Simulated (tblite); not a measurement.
## Property calculation, with input and output: Sn2OF6 (charge +1)

System: Sn2OF6 ([(F)3Sn]2O), charge +1, multiplicity 2.
Method: IPEA1-xTB, R-SCC (tblite 0.8.0).

The geometry is that of the parent species in another charge or spin state. The geometry comes from this level: GFN2-xTB.

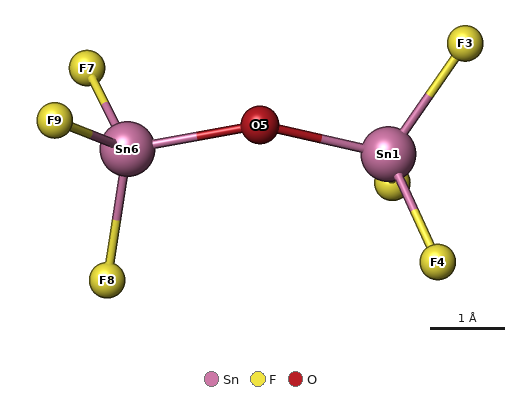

Figure 1. The structure (ball-and-stick view, seen at a tilt; atoms are numbered from 1 in the order of the input). Sticks mark near contacts.

**Input file (xtb_job.py)**
```python
import json
import numpy as np
from tblite.interface import Calculator
from tblite.interface import symbols_to_numbers

symbols = list(map(str, np.loadtxt("molecule.xyz", skiprows=2, usecols=0, dtype=str, ndmin=1)))
numbers = np.array(symbols_to_numbers(symbols))
positions = np.loadtxt("molecule.xyz", skiprows=2, usecols=(1, 2, 3), ndmin=2) / 0.529177210903

def energy(solvent=None):
    calculator = Calculator("IPEA1-xTB", numbers, positions, charge=1, uhf=1)
    calculator.set("verbosity", 0)
    if solvent:
        calculator.add("gbsa-solvation", solvent)
    return calculator.singlepoint()

sp = energy()
solvents = ["chcl3", "methanol", "cs2", "acetone"]
runs = [energy(s) for s in solvents]
print(f"gas phase: E = {sp.get('energy'):.8f} Eh, dipole {np.linalg.norm(sp.get('dipole')) * 2.541746:.3f} D")
print("solvent          dG(solv)/eV   dipole/D")
for s, x in zip(solvents, runs):
    print(f"{s:<14} {(x.get('energy') - sp.get('energy')) * 27.211386:12.4f} {np.linalg.norm(x.get('dipole')) * 2.541746:12.3f}")
out = {k: np.asarray(sp.get(k)).tolist() for k in ("energy", "gradient", "charges", "dipole", "orbital-energies", "orbital-occupations")}
out.update(symbols=symbols, positions=(positions * 0.529177210903).tolist(), state_energies=[float(x.get("energy")) for x in runs], state_dipoles=[float(np.linalg.norm(x.get("dipole"))) for x in runs])
json.dump(out, open("results.json", "w"))
```

**File molecule.xyz**
```
9
[(F)3Sn]2O
Sn     1.690810    -0.075290     0.565870
F      2.154930    -1.351040    -0.735550
F      2.882520     1.366850     0.480690
F      1.788740    -0.883040     2.256430
O     -0.043790     0.623790     0.279830
Sn    -1.698710     0.175250    -0.521080
F     -1.628330     0.424010    -2.381130
F     -2.176600    -1.609940    -0.172710
F     -2.969570     1.329420     0.227650
```

Launch command:
```bash
python xtb_job.py
```

**Log**
```
gas phase: E = -41.20243570 Eh, dipole 0.607 D
solvent          dG(solv)/eV   dipole/D
chcl3               -1.5404        0.555
methanol            -1.5146        0.547
cs2                 -1.3460        0.589
acetone             -1.4820        0.528
```

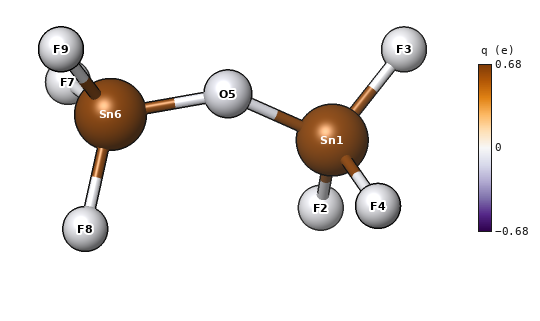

Figure 2. Mulliken charges, as the colour of each atom (ball-and-stick view, seen at a tilt; atoms are numbered from 1 in the order of the input). By element: Sn +0.65, F −0.04 to −0.03 and O −0.07 e.

**Key numbers**

```tsv
quantity	value
outcome	converged
total energy	−41.202436 hartree
basis functions	53
largest force	0.606 eV/Å
hardware	1 thread of Arm Neoverse V1, 24 GiB of memory available, shared host
peak memory	0.11 GiB
```

The tblite run behind this (9 atoms in its input) took 0.22 s on one thread of Arm Neoverse V1. The machine was shared with other jobs.
